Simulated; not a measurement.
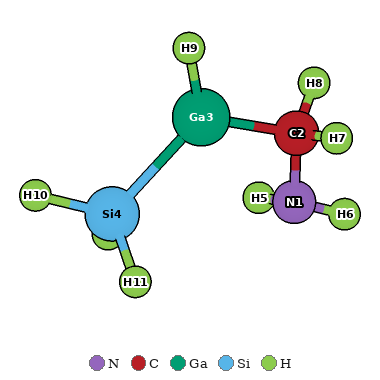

The system is CH₈GaNSi, SMILES N[CH2][GaH][SiH3]; the picture shows the reference structure. 
- The first coordinate is: dihedral N1–C2–Ga3–Si4; the second: dihedral H5–N1–C2–Ga3.
- Nothing is relaxed (all other coordinates rigid).
- The grid has 8 × 8 points.
- Points are written as (first, second).
- All energies are given in cm⁻¹ relative to the lowest grid point.
- Energies and slopes of some neighbouring points disagree (a jump in structure or state, or too coarse a mesh).
- Level of theory: RKS PBE-D4/def2-SVP.

Its coordinates:

```yaml
atoms:
  - { symbol: N, position_ang: [-0.4548, 1.5050, -0.7044] }
  - { symbol: C, position_ang: [-0.5948, 1.2712, 0.7330] }
  - { symbol: Ga, position_ang: [0.0800, -0.5511, 1.1935] }
  - { symbol: Si, position_ang: [0.9175, -1.8056, -0.7069] }
  - { symbol: H, position_ang: [-1.1066, 0.9094, -1.2298] }
  - { symbol: H, position_ang: [-0.7030, 2.4728, -0.9520] }
  - { symbol: H, position_ang: [0.0944, 1.9520, 1.2866] }
  - { symbol: H, position_ang: [-1.6046, 1.4579, 1.1855] }
  - { symbol: H, position_ang: [0.1063, -1.0605, 2.6996] }
  - { symbol: H, position_ang: [1.1514, -3.2706, -0.4346] }
  - { symbol: H, position_ang: [2.2301, -1.2177, -1.1641] }
  - { symbol: H, position_ang: [-0.0389, -1.7177, -1.8724] }
```

Range: dihedral N1–C2–Ga3–Si4 from −180 to 135°; dihedral H5–N1–C2–Ga3 from −180 to 135°.

### What landscape does the calculation give?

The lowest grid point is at (0°, 90°). Some other grid points that lie below all their computed neighbours, which need not make them true minima: (−180°, 45°) (445 cm⁻¹ higher); (0°, −180°) (788 cm⁻¹ higher); (0°, −45°) (798 cm⁻¹ higher). The highest grid point, (−90°, −135°), lies 2251 cm⁻¹ above the lowest.

| dihedral H5–N1–C2–Ga3 ↓, dihedral N1–C2–Ga3–Si4 → | −180 | −135 | −90 | −45 | 0 | 45 | 90 | 135 |
| --- | --- | --- | --- | --- | --- | --- | --- | --- |
| 135 | 1472 | 1458 | 1391 | 1247 | 1001 | 1293 | 1362 | 1492 |
| 90 | 446 | 647 | 578 | 325 | 0 | 488 | 539 | 449 |
| 45 | 445 | 979 | 1256 | 477 | 110 | 842 | 1230 | 666 |
| 0 | 1530 | 1948 | 2183 | 1387 | 1339 | 1695 | 2251 | 1759 |
| −45 | 1195 | 1130 | 991 | 821 | 798 | 972 | 1028 | 1127 |
| −90 | 1325 | 1317 | 1375 | 1206 | 947 | 1184 | 1380 | 1432 |
| −135 | 1422 | 1512 | 2251 | 1797 | 1244 | 1192 | 2151 | 2012 |
| −180 | 1121 | 1168 | 1647 | 1320 | 788 | 901 | 1566 | 1555 |

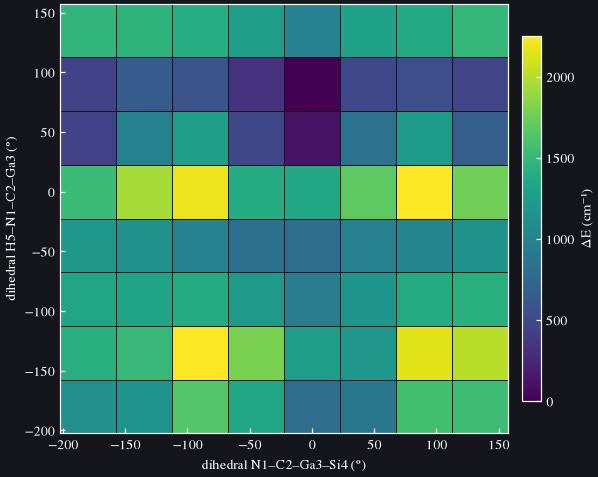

In the figure: one coloured cell a grid point.

Each point was launched as `dft run input.yaml --threads 1 --pin off --max-ram 2560MiB --backend cpu --events-out ev --progress --plain --runs-dir out`. The whole map (64 points run) took 10 min on 1 thread of Arm Neoverse V2, with other jobs on the host.
